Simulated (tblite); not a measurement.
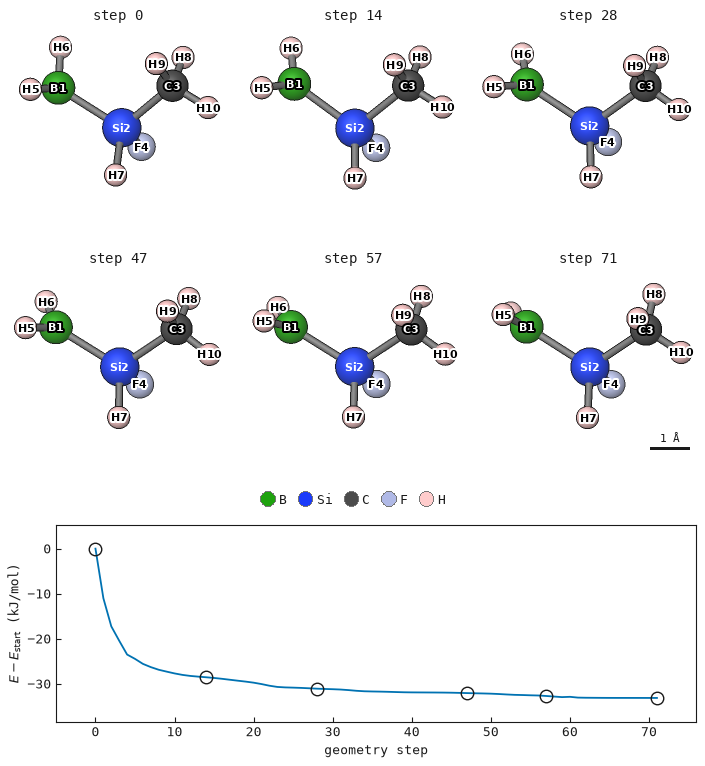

Frames of a relaxation of CH6BFSi, marked on the history of the run. Style: ball-and-stick. Shown from a free direction.

Theory: GFN2-xTB geometry optimisation, gas phase in tblite. 

**What happens along the run?**

Over 71 geometry steps the energy falls by 33.1 kJ/mol. H6 moves most after the best rigid fit: 0.91 Å. By element the largest moves are H 0.91 Å, F 0.18 Å, Si 0.12 Å, C 0.12 Å, B 0.11 Å. Among the contacts that change: Si2–F4 1.690 → 1.634 Å, Si2–C3 1.862 → 1.909 Å, C3–H10 1.112 → 1.086 Å, B1–H5 1.193 → 1.169 Å. Among the angles between lasting bonds that change: F4–Si2–H7 106.7° → 100.2°, B1–Si2–H7 112.5° → 118.6°, B1–Si2–C3 108.0° → 113.6°. From step 0 to 14: H7 moves most (0.17 Å), energy −28.6 kJ/mol. From step 14 to 28: H6 moves most (0.24 Å), energy −2.53 kJ/mol. From step 28 to 47: H6 moves most (0.22 Å), energy −0.98 kJ/mol. From step 47 to 57: H atoms move most (0.20 Å), energy −0.64 kJ/mol. From step 57 to 71: H5 moves most (0.19 Å), energy −0.44 kJ/mol.

Timing: the GFN2-xTB geometry optimisation behind this (10 atoms in its input) took 0.26 s on one thread of Arm Neoverse V1, with a peak memory of 0.17 GiB. The host was shared with other jobs.
